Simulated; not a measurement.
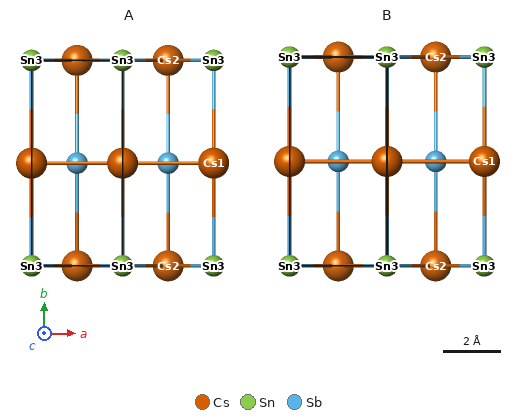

Two geometries of a crystal of Cs₂SnSb₂ (built on the Y2TeS2-71 type type), drawn at one scale. One is the start of a relaxation, the other its converged end. The picture is a ball-and-stick view of the conventional cell (2 times the calculation's cell), repeated 2 × 1 × 1 with one cell outlined, seen along the c axis. Lengths and directions refer to the drawn axes.

Theory: DFT, r2SCAN+rVV10, plane waves, PAW. Set-up: plane-wave cutoff 500 eV; k-point mesh 8 × 8 × 8; occupations fermi dirac; smearing width 0.03 eV; no spin polarisation; cell and atoms relaxed; force threshold 0.01 eV/Å; at most 120 steps.

> Which geometry has the lower energy?

Structure B is the relaxed one. The largest moves relative to the cell, 0.057 Å, are those of Sb atoms. By element the largest moves are Sb 0.057 Å, Cs 0.005 Å. Sn stays in place. The drawn cell changes as follows: a 3.237 → 3.465 Å (+7.0 %), b 7.304 → 7.424 Å (+1.6 %), c 17.652 → 16.873 Å (−4.4 %); the volume changes by +4.0 %. Near-neighbour distances that change, for instance: Cs–Cs 3.237 → 3.465 Å, Sb–Sn 2.928 → 2.742 Å, Cs–Sb 3.679 → 3.730 Å, Cs–Sb 3.779 → 3.741 Å. Bond angles that change, for instance: Sb–Cs–Sb 166.1° → 168.8°, Cs–Sb–Cs 166.1° → 168.8°, Cs–Cs–Sb 115.4° → 117.6°. The space group stays Immm (No. 71). The energy falls by 50.6 meV per atom in 6 accepted moves (8 points after the start). The largest force component goes from 0.24 to 0.0019 eV/Å. The pressure goes from 0.75 to −0.01 GPa. The line search rejected the trial step at point 2 of the run. At 1 point the geometry stayed and the basis and grid were re-selected for the new cell (energy shift of 0.1 meV per atom at most each time). Cost: 5.2 min on 2 threads of Intel(R) Xeon(R) 6975P-C (Granite Rapids), on a shared host, peak memory 1.7 GiB.
